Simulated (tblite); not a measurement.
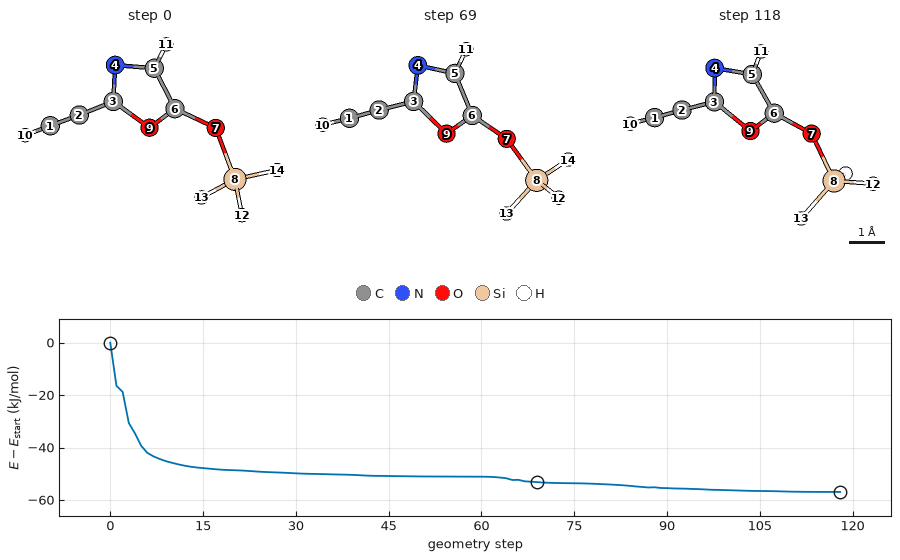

Frames of a relaxation of C5H5NO2Si, marked on the history of the run. A ball-and-stick model, seen at a tilt.

The calculation used tblite, GFN2-xTB geometry optimisation, gas phase. 

What happens along the run?

The largest moves after the best rigid fit, 1.30 Å, are those of H12 and H13. By element the largest moves are H 1.30 Å, C 0.30 Å, O 0.20 Å, N 0.09 Å, Si 0.05 Å. Some distances before and after: O7–Si8 1.734 → 1.651 Å, C6–O7 1.395 → 1.314 Å, C6–O9 1.306 → 1.350 Å, C3–O9 1.326 → 1.366 Å. Bond angles that change, for instance: O7–Si8–H12 113.3° → 97.1°, H12–Si8–H13 107.3° → 114.8°, C6–O7–Si8 120.0° → 126.0°. Groups turn about O7–Si8 by about 55°. After 118 geometry steps the energy has fallen by 56.9 kJ/mol. From step 0 to 69: H12 moves most (0.74 Å), energy −53.2 kJ/mol. From step 69 to 118: H14 moves most (0.87 Å), energy −3.75 kJ/mol.

```
step  E − E(0), kJ/mol
   0              0.00
   1            -16.47
   2            -18.79
   3            -30.65
   4            -34.64
   5            -39.35
   6            -42.05
   7            -43.39
   8            -44.38
   9            -45.21
  10            -45.84
  16            -48.07
  21            -48.75
  27            -49.51
  33            -50.07
  38            -50.35
  44            -50.84
  50            -51.02
  55            -51.08
  61            -51.16
  67            -52.89
  73            -53.56
  78            -53.81
  84            -54.62
  90            -55.49
  95            -55.86
 101            -56.35
 107            -56.64
 112            -56.89
 118            -56.94
```

The GFN2-xTB geometry optimisation behind this (14 atoms in its input) took 0.66 s of wall time on one thread of Arm Neoverse V2, with a peak memory of 0.18 GiB. The host was shared with other jobs.
